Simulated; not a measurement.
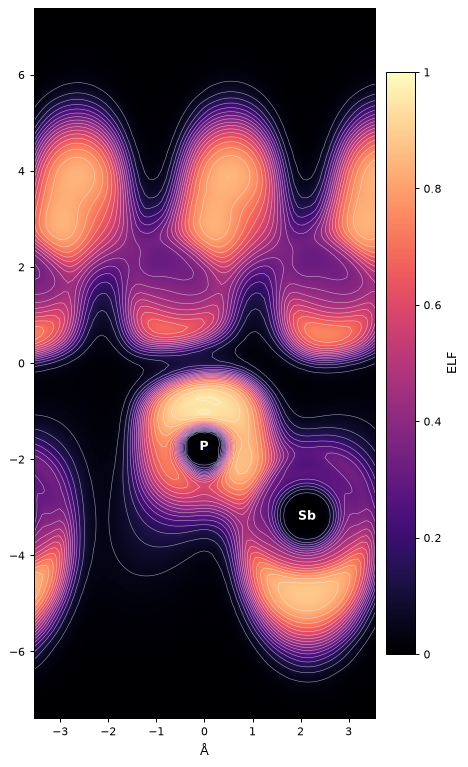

*SbP (slab). Electron localisation function on the (110) plane of the calculation cell, a cut from vacuum to vacuum.*

Computed with an electronic-structure code, DFT PBE+D3(BJ), scalar-relativistic, plane waves, PAW.

Core electrons are frozen (PAW), and the valence fields are smoothed inside the atomic spheres.

> What do the fields say about this system?

Atoms in the plane: P and Sb. Atoms just off the plane (P, 0.9 Å away and Sb, 0.9 Å away) can leave unmarked features too. Sb–P (2.58 Å): the ELF peaks at about 0.85 in the valence shell of P, 0.9 Å from its nucleus, and is about 0.70 at the midpoint. The ELF also peaks beside P, away from the bonds: lone-pair regions.

Time and hardware: the PBE+D3(BJ) relaxation behind this (4 atoms in its input) needed 75 s on one thread of Arm Neoverse V2, with a peak memory of 0.45 GiB. The host was shared with other jobs. The program was a development build.
